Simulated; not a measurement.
## Electronic structure of C2HLiP (SMILES [Li][C]1=[P+]=C1) (charge +1) in real space

| atom | x (Å) | y (Å) | z (Å) |
| --- | --- | --- | --- |
| C | -0.0398 | 0.4542 | -0.2350 |
| C | 0.4872 | -0.6210 | 0.4315 |
| Li | -1.2891 | 1.2494 | -1.6116 |
| P | 1.2107 | 0.8090 | 1.0095 |
| H | 0.4264 | -1.7114 | 0.4955 |

Geometry: B3LYP-D3(BJ)/def2-SVP.

All numbers below come from an electronic-structure code, isolated molecule in a Gaussian basis; Kohn-Sham density functional theory, functional PBE0.

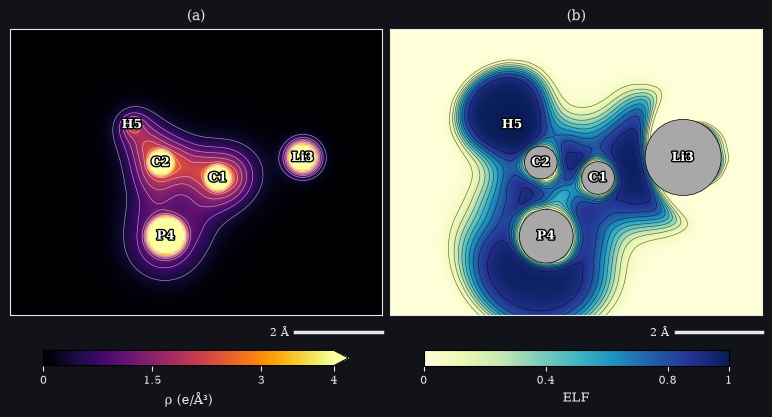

Figure 1. (a) total electron density; (b) ELF on the molecular plane. Grey discs cover the atomic cores in the ELF map.

> What does the map show?

Atoms in the plane: C, Li, P and H. C–C (1.37 Å): the density is about 2.2 e/Å³ at the midpoint; the ELF peaks at about 0.90 between the atoms, as expected for a covalent bond. C–P (1.70 Å): the density is about 1.3 e/Å³ at the midpoint; the ELF peaks at about 0.80 between the atoms (a covalent bond). C–Li (2.02 Å): ρ is about 0.45 e/Å³ halfway; the ELF peaks at about 1 in the valence shell of C, 0.8 Å from its nucleus, and is about 0.95 at the midpoint. C–H (1.09 Å): ρ at the midpoint is about 2.1 e/Å³; the ELF climbs to about 1 towards the hydrogen, as it does in any bond to H (an ordinary covalent bond to hydrogen). C–P (1.80 Å): ρ is about 1.1 e/Å³ halfway; the ELF peaks at about 0.75 between the atoms; a covalent bond. The ELF also peaks beside P4, away from the bonds: lone-pair regions.

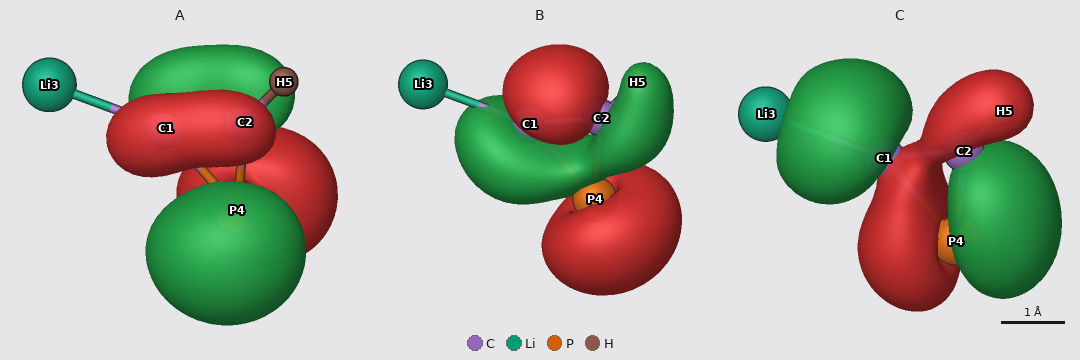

Figure 2. Three frontier orbitals at ±0.1 Å⁻³ᐟ² (green and red are the two phases), in no order.

> Order the three orbitals by energy and name them.

B is the HOMO−1 (−13.53 eV). It lies mainly on P4 (about 45 %), C1 (about 30 %) and C2 (about 20 %); it is symmetric in the molecular plane (an in-plane orbital: σ, lone-pair or in-plane π type). C is the HOMO (−12.32 eV). It lies mainly on C1 (about 40 %), P4 (about 35 %) and C2 (about 15 %); it is symmetric in the molecular plane (an in-plane orbital: σ, lone-pair or in-plane π type). A is the LUMO (−7.58 eV). By Hirshfeld shares it lies mainly on P4 (about 70 %), C1 (about 15 %) and C2 (about 15 %); it changes sign across the molecular plane (π type); π-bonding across C1–C2.

> What is the HOMO–LUMO gap?

4.74 eV between the orbital energies.

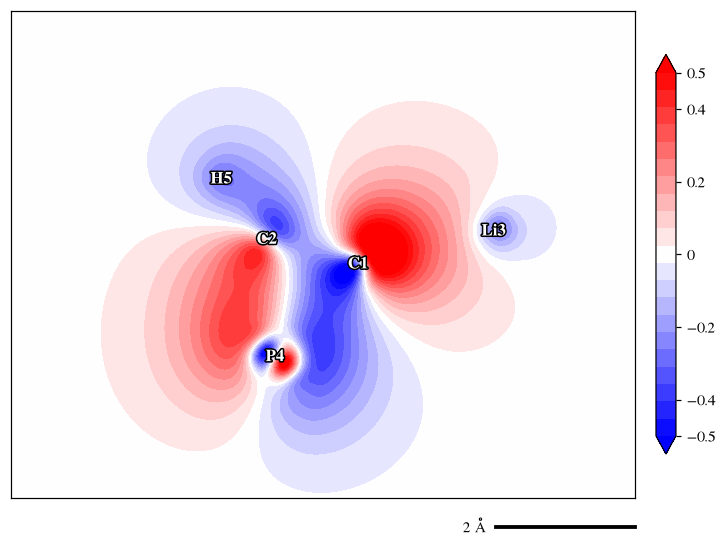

Figure 3. One frontier orbital on the molecular plane (values in Å⁻³ᐟ²; the overall sign is arbitrary).

> Which orbital is it: HOMO or LUMO?

The HOMO, at −12.32 eV. By Hirshfeld shares it lies mainly on C1 (about 40 %), P4 (about 35 %) and C2 (about 15 %); it is symmetric in the molecular plane (an in-plane orbital: σ, lone-pair or in-plane π type).

Run time: the run behind this (5 atoms in its input) took 5.7 s (wall time) on one thread of Intel Xeon Platinum 8259CL (Skylake/Cascade Lake). Command: `dft run input.yaml --threads 1 --pin off --max-ram 2610MiB --events-out events.jsonl --progress --plain --runs-dir runs`. The host was shared with other jobs. The program was a development build.
